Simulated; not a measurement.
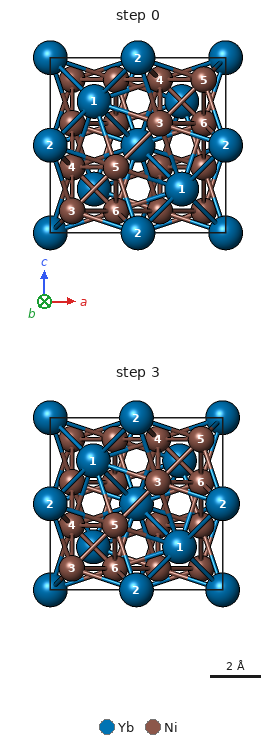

The structure of a crystal of YbNi2 (a generated structure, set up in Fd-3m) before (top) and after (bottom) a relaxation, at one scale.

The picture is a ball-and-stick view of the conventional cell (4 times the calculation's cell), seen along the b axis. Lengths and directions refer to the drawn axes.

Computed with DFT PBEsol, scalar-relativistic, plane waves, PAW. Set-up: plane-wave cutoff 420 eV; k-point mesh 8 × 8 × 8; occupations gaussian; smearing width 0.05 eV; no spin polarisation; cell and atoms relaxed; force threshold 0.005 eV/Å; at most 80 steps.

What changed between the two?

No atom moves by more than 0.005 Å relative to the cell. Cell: a = b = c 7.123 → 6.999 Å (−1.7 %). Volume −5.1 %. Among the contacts that change: Yb1–Yb2 3.084 → 3.031 Å, Yb1–Ni3 2.953 → 2.902 Å, Ni3–Ni4 2.518 → 2.475 Å. The space group stays Fd-3m (No. 227). The energy falls by 87.8 meV per cell of the calculation in 2 accepted moves (3 points after the start). All forces vanish by symmetry, so only the cell relaxes. The pressure goes from −5.84 to 0.03 GPa. At 1 point the geometry stayed and the basis and grid were re-selected for the new cell (energy shift of 1.3 meV per cell of the calculation at most each time). Cost: 6.5 s on 8 threads of Intel(R) Xeon(R) Platinum 8488C (Sapphire Rapids) (shared host), peak memory 0.77 GiB.

Limits of the set-up: an element that often carries a moment was run without spin polarisation; 4f states are treated without a Hubbard U.
